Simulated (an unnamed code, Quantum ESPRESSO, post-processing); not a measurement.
# Cr(100), 5 layers against a metal electrode, part 5 of 8

How does the Fermi level of Cr(100), 5 layers move as charge is added against a counter-electrode?

Quantum ESPRESSO 7.5; plane-wave DFT, PBE, GBRV ultrasoft pseudopotentials; geometry by the unnamed code with PAW datasets.

So far. Step 7 (Self-consistent run: charge 0.0249 e): The electrode's potential over the Fermi level goes from 4.542 to 5.427 eV, the far face's from 3.680 to 3.679 eV.

## Step 8: Self-consistent run: charge 0.0498 e

File q5.in:

```
&control
  prefix = 'q5'
  outdir = './out'
  pseudo_dir = './pseudo'
  calculation = 'scf'
  tprnfor = .true.
/
&system
  ibrav = 0
  nat = 5
  ntyp = 2
  ecutwfc = 40
  ecutrho = 200
  occupations = 'smearing'
  smearing = 'mv'
  degauss = 0.02
  assume_isolated = 'esm'
  esm_bc = 'bc3'
  tot_charge = 0.0498
  nspin = 2
  starting_magnetization(1) = 0.33
  starting_magnetization(2) = -0.33
/
&electrons
  conv_thr = 1e-08
  mixing_beta = 0.4
  electron_maxstep = 120
  mixing_mode = 'local-TF'
  startingpot = 'file'
/
ATOMIC_SPECIES
  Cr  51.9961  cr_pbe_v1.5.uspp.F.UPF
  Cr2 51.9961  cr_pbe_v1.5.uspp.F.UPF
CELL_PARAMETERS angstrom
  2.88000000000000 0.00000000000000 0.00000000000000
  0.00000000000000 2.88000000000000 0.00000000000000
  0.00000000000000 0.00000000000000 20.76000000000000
ATOMIC_POSITIONS crystal
  Cr  0.000000000000 0.000000000000 -0.016916359683
  Cr2 0.500000000000 0.500000000000 0.052447802217
  Cr  0.000000000000 0.000000000000 0.121811964017
  Cr2 0.500000000000 0.500000000000 0.192892347642
  Cr  -0.000000000000 0.000000000000 0.257764143883
K_POINTS automatic
  8 8 1 0 0 0
```

On the command line:

```console
$ cp -r out/q4.save out/q5.save
$ OMP_NUM_THREADS=1 mpirun -n 4 pw.x -nk 4 -in q5.in > q5.out
```

What it wrote:

```text
[banner, memory and clock lines left out]
Program PWSCF v.7.5 starts
[...]
Message from routine setup:
[...]
number of electrons       =        69.95
     number of Kohn-Sham states=           42
     kinetic-energy cutoff     =      40.0000  Ry
     charge density cutoff     =     200.0000  Ry
[...]
number of k points=    15  Marzari-Vanderbilt smearing, width (Ry)=  0.0200
[...]
Dense  grid:    55689 G-vectors     FFT dimensions: (  25,  25, 180)
[...]
The initial density is read from file :
[...]
negative rho (up, down):  1.412E-03 1.157E-02
     Starting wfcs are   50 randomized atomic wfcs
[...]
negative rho (up, down):  1.374E-03 1.190E-02
[...]
estimated scf accuracy    <       4.21803037 Ry
     total magnetization       =     3.79 Bohr mag/cell
     absolute magnetization    =    10.46 Bohr mag/cell
[...]
negative rho (up, down):  1.266E-03 1.167E-02
[...]
estimated scf accuracy    <       0.13441941 Ry
     total magnetization       =     3.86 Bohr mag/cell
     absolute magnetization    =    10.76 Bohr mag/cell
[...]
negative rho (up, down):  1.221E-03 1.153E-02
[...]
estimated scf accuracy    <       0.04142107 Ry
     total magnetization       =     3.96 Bohr mag/cell
     absolute magnetization    =    10.91 Bohr mag/cell
[...]
negative rho (up, down):  1.196E-03 1.142E-02
[...]
estimated scf accuracy    <       0.11391793 Ry
     total magnetization       =     3.98 Bohr mag/cell
     absolute magnetization    =    10.88 Bohr mag/cell
[...]
negative rho (up, down):  1.085E-03 1.119E-02
[...]
estimated scf accuracy    <       0.03169529 Ry
     total magnetization       =     3.99 Bohr mag/cell
     absolute magnetization    =    10.90 Bohr mag/cell
[...]
negative rho (up, down):  1.092E-03 1.115E-02
[...]
estimated scf accuracy    <       0.13046053 Ry
     total magnetization       =     3.92 Bohr mag/cell
     absolute magnetization    =    10.81 Bohr mag/cell
[...]
negative rho (up, down):  1.046E-03 1.107E-02
[...]
estimated scf accuracy    <       0.02651300 Ry
     total magnetization       =     3.97 Bohr mag/cell
     absolute magnetization    =    10.84 Bohr mag/cell
[...]
negative rho (up, down):  1.000E-03 1.102E-02
[...]
estimated scf accuracy    <       0.00569026 Ry
     total magnetization       =     4.00 Bohr mag/cell
     absolute magnetization    =    10.87 Bohr mag/cell
[...]
negative rho (up, down):  9.683E-04 1.099E-02
[...]
estimated scf accuracy    <       0.01493997 Ry
     total magnetization       =     4.00 Bohr mag/cell
     absolute magnetization    =    10.89 Bohr mag/cell
[...]
negative rho (up, down):  8.052E-04 1.082E-02
[...]
estimated scf accuracy    <       0.00681274 Ry
     total magnetization       =     3.99 Bohr mag/cell
     absolute magnetization    =    10.88 Bohr mag/cell
[...]
negative rho (up, down):  8.094E-04 1.082E-02
[...]
estimated scf accuracy    <       0.04304177 Ry
     total magnetization       =     4.00 Bohr mag/cell
     absolute magnetization    =    10.90 Bohr mag/cell
[...]
negative rho (up, down):  7.528E-04 1.081E-02
[...]
estimated scf accuracy    <       0.02304680 Ry
     total magnetization       =     4.01 Bohr mag/cell
     absolute magnetization    =    10.90 Bohr mag/cell
[...]
negative rho (up, down):  7.623E-04 1.082E-02
[...]
estimated scf accuracy    <       0.00081605 Ry
     total magnetization       =     4.03 Bohr mag/cell
     absolute magnetization    =    10.95 Bohr mag/cell
[...]
negative rho (up, down):  8.139E-04 1.085E-02
[...]
estimated scf accuracy    <       0.00055207 Ry
     total magnetization       =     4.04 Bohr mag/cell
     absolute magnetization    =    10.96 Bohr mag/cell
[...]
negative rho (up, down):  8.905E-04 1.093E-02
[...]
estimated scf accuracy    <       0.00853546 Ry
     total magnetization       =     4.02 Bohr mag/cell
     absolute magnetization    =    10.94 Bohr mag/cell
[...]
negative rho (up, down):  9.981E-04 1.105E-02
[...]
estimated scf accuracy    <       0.00562216 Ry
     total magnetization       =     4.02 Bohr mag/cell
     absolute magnetization    =    10.95 Bohr mag/cell
[...]
negative rho (up, down):  1.053E-03 1.111E-02
[...]
estimated scf accuracy    <       0.00169440 Ry
     total magnetization       =     4.03 Bohr mag/cell
     absolute magnetization    =    10.97 Bohr mag/cell
[...]
negative rho (up, down):  1.106E-03 1.116E-02
[...]
estimated scf accuracy    <       0.00139894 Ry
     total magnetization       =     4.04 Bohr mag/cell
     absolute magnetization    =    10.98 Bohr mag/cell
[...]
negative rho (up, down):  1.303E-03 1.137E-02
[...]
estimated scf accuracy    <       0.00078970 Ry
     total magnetization       =     4.04 Bohr mag/cell
     absolute magnetization    =    10.98 Bohr mag/cell
[...]
negative rho (up, down):  1.364E-03 1.145E-02
[...]
estimated scf accuracy    <       0.00001105 Ry
     total magnetization       =     4.04 Bohr mag/cell
     absolute magnetization    =    10.98 Bohr mag/cell
[...]
negative rho (up, down):  1.288E-03 1.136E-02
[...]
estimated scf accuracy    <       0.00005530 Ry
     total magnetization       =     4.04 Bohr mag/cell
     absolute magnetization    =    10.99 Bohr mag/cell
[...]
negative rho (up, down):  1.299E-03 1.137E-02
[...]
estimated scf accuracy    <       0.00003203 Ry
     total magnetization       =     4.04 Bohr mag/cell
     absolute magnetization    =    10.99 Bohr mag/cell
[...]
negative rho (up, down):  1.347E-03 1.143E-02
[...]
estimated scf accuracy    <       0.00003032 Ry
     total magnetization       =     4.04 Bohr mag/cell
     absolute magnetization    =    10.99 Bohr mag/cell
[...]
negative rho (up, down):  1.303E-03 1.138E-02
[...]
estimated scf accuracy    <       0.00039504 Ry
     total magnetization       =     4.04 Bohr mag/cell
     absolute magnetization    =    10.99 Bohr mag/cell
[...]
negative rho (up, down):  1.306E-03 1.138E-02
[...]
estimated scf accuracy    <       0.00016801 Ry
     total magnetization       =     4.04 Bohr mag/cell
     absolute magnetization    =    10.99 Bohr mag/cell
[...]
negative rho (up, down):  1.348E-03 1.143E-02
[...]
estimated scf accuracy    <       0.00005552 Ry
     total magnetization       =     4.04 Bohr mag/cell
     absolute magnetization    =    10.99 Bohr mag/cell
[...]
negative rho (up, down):  1.339E-03 1.142E-02
[...]
estimated scf accuracy    <       0.00009027 Ry
     total magnetization       =     4.04 Bohr mag/cell
     absolute magnetization    =    10.99 Bohr mag/cell
[...]
negative rho (up, down):  1.392E-03 1.148E-02
[...]
estimated scf accuracy    <       0.00003258 Ry
     total magnetization       =     4.04 Bohr mag/cell
     absolute magnetization    =    10.99 Bohr mag/cell
[...]
negative rho (up, down):  1.461E-03 1.156E-02
[...]
estimated scf accuracy    <       0.00000447 Ry
     total magnetization       =     4.04 Bohr mag/cell
     absolute magnetization    =    10.99 Bohr mag/cell
[...]
negative rho (up, down):  1.467E-03 1.156E-02
[...]
estimated scf accuracy    <       0.00000032 Ry
     total magnetization       =     4.04 Bohr mag/cell
     absolute magnetization    =    11.00 Bohr mag/cell
[...]
negative rho (up, down):  1.456E-03 1.155E-02
[...]
estimated scf accuracy    <       0.00000925 Ry
     total magnetization       =     4.04 Bohr mag/cell
     absolute magnetization    =    11.00 Bohr mag/cell
[...]
negative rho (up, down):  1.457E-03 1.155E-02
[...]
estimated scf accuracy    <       0.00000092 Ry
     total magnetization       =     4.04 Bohr mag/cell
     absolute magnetization    =    11.00 Bohr mag/cell
[...]
negative rho (up, down):  1.478E-03 1.158E-02
[...]
estimated scf accuracy    <       0.00000042 Ry
     total magnetization       =     4.04 Bohr mag/cell
     absolute magnetization    =    11.00 Bohr mag/cell
[...]
negative rho (up, down):  1.483E-03 1.158E-02
[...]
estimated scf accuracy    <       0.00000060 Ry
     total magnetization       =     4.04 Bohr mag/cell
     absolute magnetization    =    11.00 Bohr mag/cell
[...]
negative rho (up, down):  1.482E-03 1.158E-02
[...]
estimated scf accuracy    <       0.00000012 Ry
     total magnetization       =     4.04 Bohr mag/cell
     absolute magnetization    =    11.00 Bohr mag/cell
[...]
negative rho (up, down):  1.483E-03 1.158E-02
[...]
estimated scf accuracy    <       0.00000022 Ry
     total magnetization       =     4.04 Bohr mag/cell
     absolute magnetization    =    11.00 Bohr mag/cell
[...]
negative rho (up, down):  1.481E-03 1.158E-02
[...]
estimated scf accuracy    <       0.00000005 Ry
     total magnetization       =     4.04 Bohr mag/cell
     absolute magnetization    =    11.00 Bohr mag/cell
[...]
negative rho (up, down):  1.483E-03 1.158E-02
[...]
estimated scf accuracy    <       0.00000003 Ry
     total magnetization       =     4.04 Bohr mag/cell
     absolute magnetization    =    11.00 Bohr mag/cell
[...]
negative rho (up, down):  1.483E-03 1.158E-02
[...]
the Fermi energy is    -7.2333 ev
!    total energy              =    -877.22063936 Ry
     estimated scf accuracy    <          2.2E-09 Ry
     smearing contrib. (-TS)   =       0.00169240 Ry
     internal energy E=F+TS    =    -877.22233176 Ry
[...]
one-electron contribution =  -52710.24573585 Ry
     hartree contribution      =   26327.58567431 Ry
     xc contribution           =    -112.39487244 Ry
     ewald contribution        =   25617.83260222 Ry
     total magnetization       =     4.04 Bohr mag/cell
     absolute magnetization    =    11.00 Bohr mag/cell
     convergence has been achieved in  39 iterations
     negative rho (up, down):  1.483E-03 1.158E-02
[...]
Total force =     0.021808     Total SCF correction =     0.000313
[...]
```

Numbers from this step:

- Fermi energy: -7.233 eV
- magnetization: 4.04 μB
- absolute magnetization: 11 μB
- site moments: 2.644, -1.623, 1.401, -1.544, 2.460 μB
- vacuum line at the lower end of the cell, over the Fermi level: 3.667 eV
- slope of the potential above: 1.092 eV/Å
- vacuum line at the upper end of the cell, over the Fermi level: 7.237 eV

The electrode's potential over the Fermi level goes from 5.427 to 7.237 eV, the far face's from 3.679 to 3.667 eV.

Gauss's law asks for a slope of 180.95 q/A = 1.086 eV/Å in the gap; the run gives 1.092.

Each curve counts from the Fermi level of its own run.

The potential energy (potential at -0.0249 e) oscillates, so the rows of the table below give means over windows of 1.5 Å about each position, cut where the curve ends. Its maxima inside the range that stand out by 2 % of the span (Å: eV): 0.3: -6.97, 1.9: -7.12, 3.2: -6.56, 4.7: -8.80, 7.7: 3.22. Its minima: -0.3: -18.1, 1.0: -18.4, 2.5: -18.4, 4.0: -18.6, 5.3: -18.2.

The runs together. Table of potential energy by z; means over each step:

| z (Å) | potential at -0.0249 e (eV) | potential at -0.0124 e (eV) | potential at 0 e (eV) | potential at 0.0124 e (eV) | potential at 0.0249 e (eV) | potential at 0.0498 e (eV) |
| --- | --- | --- | --- | --- | --- | --- |
| -9.63 | 3.71 | 3.70 | 3.69 | 3.68 | 3.68 | 3.67 |
| -8.13 | 3.71 | 3.70 | 3.69 | 3.68 | 3.68 | 3.67 |
| -6.63 | 3.70 | 3.69 | 3.68 | 3.68 | 3.68 | 3.67 |
| -5.13 | 3.69 | 3.69 | 3.68 | 3.67 | 3.67 | 3.66 |
| -3.63 | 3.65 | 3.64 | 3.64 | 3.63 | 3.63 | 3.62 |
| -2.13 | 2.71 | 2.71 | 2.71 | 2.70 | 2.70 | 2.69 |
| -0.63 | -10.2 | -10.2 | -10.2 | -10.2 | -10.2 | -10.2 |
| 0.87 | -12.6 | -12.6 | -12.6 | -12.6 | -12.6 | -12.6 |
| 2.37 | -12.5 | -12.5 | -12.5 | -12.5 | -12.5 | -12.5 |
| 3.87 | -12.6 | -12.6 | -12.6 | -12.6 | -12.6 | -12.6 |
| 5.37 | -11.9 | -11.9 | -11.9 | -11.9 | -11.9 | -11.9 |
| 6.87 | 1.96 | 1.98 | 2.01 | 2.05 | 2.10 | 2.20 |
| 8.37 | 3.03 | 3.31 | 3.62 | 3.94 | 4.29 | 5.02 |
| 9.87 | 2.42 | 3.04 | 3.68 | 4.35 | 5.05 | 6.48 |

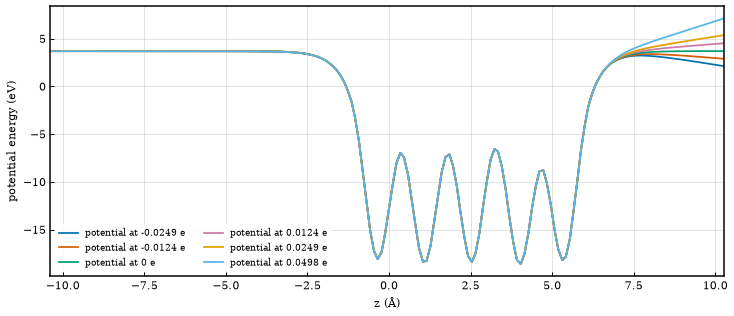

Potential energy, plotted against z.

## Step 9: Potential against charge, and the capacitance

Read from the output:

- mean capacitance (straight-line fit): 2.778 μF/cm²
- effective gap ε₀/C: 3.187 Å

Table of electrode's potential less the Fermi level by charge of the slab:

| charge of the slab (1e13 e/cm²) | electrode's potential less the Fermi level (eV) |
| --- | --- |
| -3.00 | 2.05 |
| -1.49 | 2.86 |
| 0.00 | 3.69 |
| 1.49 | 4.54 |
| 3.00 | 5.43 |
| 6.00 | 7.24 |

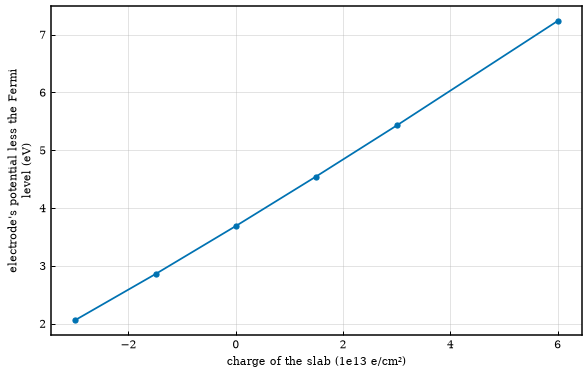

Electrode's potential less the Fermi level, plotted against charge of the slab.

Differential capacitance against charge of the slab:

| charge of the slab (1e13 e/cm²) | differential capacitance (μF/cm²) |
| --- | --- |
| -2.25 | 3.01 |
| -0.75 | 2.89 |
| 0.75 | 2.80 |
| 2.25 | 2.73 |
| 4.50 | 2.66 |

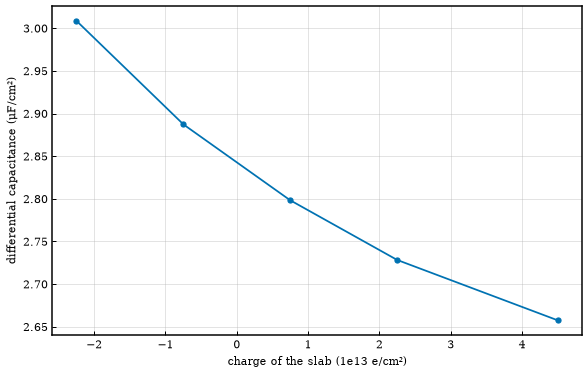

Differential capacitance against charge of the slab.

[end of part 5 of 8]

[Logs are printed without paths, hosts, clocks, repeated set-up lines and the standing remarks that a program may print on its own settings, such as how far it seeks lower states.]

[Hosts, paths, dates, database ids (printed as entryN), source tags and the programs' standing remarks are cut or masked in the printed files.]

[Maps of the electrostatic potential energy from the unnamed code leave out the sawtooth potential of an applied field or a dipole correction, so their vacuum need not be flat; planar profiles and work functions include it.]
